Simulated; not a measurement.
# AlO (oxoaluminum) at UCAM-B3LYP/6-31G

What is the energy change on altering one bond length of AlO (oxoaluminum) at UCAM-B3LYP/6-31G? 

The calculation is run with an electronic-structure code.

### Step 1. The structure to begin with

The species is AlO (2 atoms), meant as a doublet with charge 0. SMILES: `[O]=[Al]`. The coordinates come from a PBE0-D4/def2-TZVP relaxation.

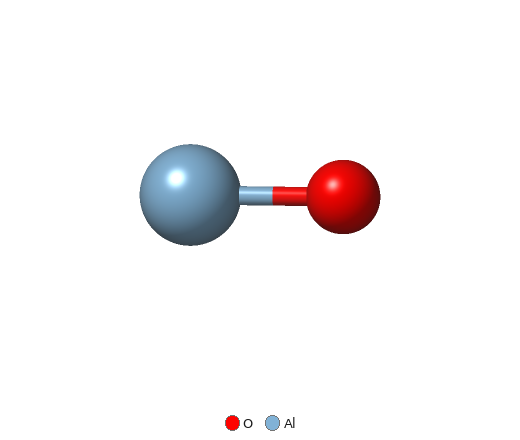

Viewed from a chosen angle; oxygen red, aluminium light blue.

### Step 2. A single-point energy at UCAM-B3LYP/6-31G

input.yaml

```yaml
crystal:
  periodic: [false, false, false]
  atoms:
    - {symbol: O, position_ang: [0.000000, -0.000000, -0.024920]}
    - {symbol: Al, position_ang: [-0.000000, 0.000000, 1.594970]}
basis:
  gaussian:
    orbitals: 6-31G
magnetization:
  spin_polarized: true
  initial_magnetization: 1
hamiltonian:
  xc: {name: CAM-B3LYP}
accuracy: high
```

Launch:

```
$ dft run input.yaml --threads 1 --pin off --max-ram 3480MiB --events-out events.jsonl --progress --plain --runs-dir runs
```

Output:

```text
Warning: RAYON_NUM_THREADS=1 ignored (pool sized by the plan → 1); use --threads N
Functional definition: CAM-B3LYP
  name "CAM-B3LYP"
  parameter alpha = 0.19
  parameter beta = 0.46
  parameter omega = 0.33/bohr
  parameter ac = 0.81
  exchange = (1 - alpha - beta)*b88_x + beta*b88_x_sr(omega) + alpha*exact_x + beta*exact_x_lr(omega)
  correlation = (1 - ac)*vwn5_c + ac*lyp_c
414 factors; integrals over basis functions are off by at most 2.8e-9 eV
170 factors; integrals over basis functions are off by at most 1.8e-9 eV
mean field evaluation 1: about -8629.2319 eV, gradient 4.8e1 eV
mean field evaluation 2: about -8511.3013 eV, gradient 1.3e2 eV
mean field evaluation 4: about -8640.3247 eV, gradient 1.1e0 eV
mean field evaluation 8: about -8640.3961 eV, gradient 4.7e-1 eV
mean field evaluation 16: about -8640.3982 eV, gradient 1.9e-4 eV
mean field -8640.39823369 eV, -317.5287784159 hartree, gradient 2.3e-8 eV, S^2 0.760384; 1 other end points of the search recorded, 0 dependent functions left out
reference -8640.39824642 eV, -317.5287788835 hartree; 11, 10 occupied and 11, 12 virtual orbitals, 414 factors
Total energy: -8640.39824642 eV, -317.5287788835 hartree
```

It took 1.6 s on 1 thread of Intel Xeon Platinum 8488C (Sapphire Rapids), shared host; peak memory 0.13 GiB.

### Step 3. The distorted shape at the same level

input.yaml

```yaml
crystal:
  periodic: [false, false, false]
  atoms:
    - {symbol: O, position_ang: [0.000000, -0.000000, -0.429930]}
    - {symbol: Al, position_ang: [-0.000000, 0.000000, 1.594970]}
basis:
  gaussian: {orbitals: 6-31G}
accuracy: high
hamiltonian: {xc: {name: CAM-B3LYP}}
magnetization: {spin_polarized: true, initial_magnetization: 1}
```

Launch:

```
$ dft run input.yaml --threads 1 --pin off --max-ram 3480MiB --events-out events.jsonl --progress --plain --runs-dir runs
```

Output, shortened:

```text
Warning: RAYON_NUM_THREADS=1 ignored (pool sized by the plan → 1); use --threads N
[... 2 set-up lines as earlier in the session ...]
[...]
409 factors; integrals over basis functions are off by at most 2.9e-9 eV
175 factors; integrals over basis functions are off by at most 1.0e-9 eV
[...]
mean field -8640.10503880 eV, -317.5180037023 hartree, gradient 8.2e-9 eV, S^2 0.755628; 4 other end points of the search recorded, 0 dependent functions left out
reference -8640.10505133 eV, -317.5180041627 hartree; 11, 10 occupied and 11, 12 virtual orbitals, 409 factors
Total energy: -8640.10505133 eV, -317.5180041627 hartree
```

Wall time 3.9 s (1 thread of Intel Xeon Platinum 8488C (Sapphire Rapids), shared host); peak memory 0.13 GiB.

### Step 4. What came out

At UCAM-B3LYP/6-31G:

| quantity | value |
| --- | --- |
| first shape: total energy | -317.52878 Eh |
| first shape: ⟨S²⟩ | 0.760 |
| distorted shape: total energy | -317.51800 Eh |
| distorted shape: ⟨S²⟩ | 0.756 |
| energy change with the O1–Al2 bond stretched from 1.620 to 2.025 Å | 0.293 eV |

With the O1–Al2 bond stretched from 1.620 to 2.025 Å the energy rises by 0.29 eV (6.8 kcal/mol). The first shape isn't relaxed at this level, so the change isn't measured from a minimum.
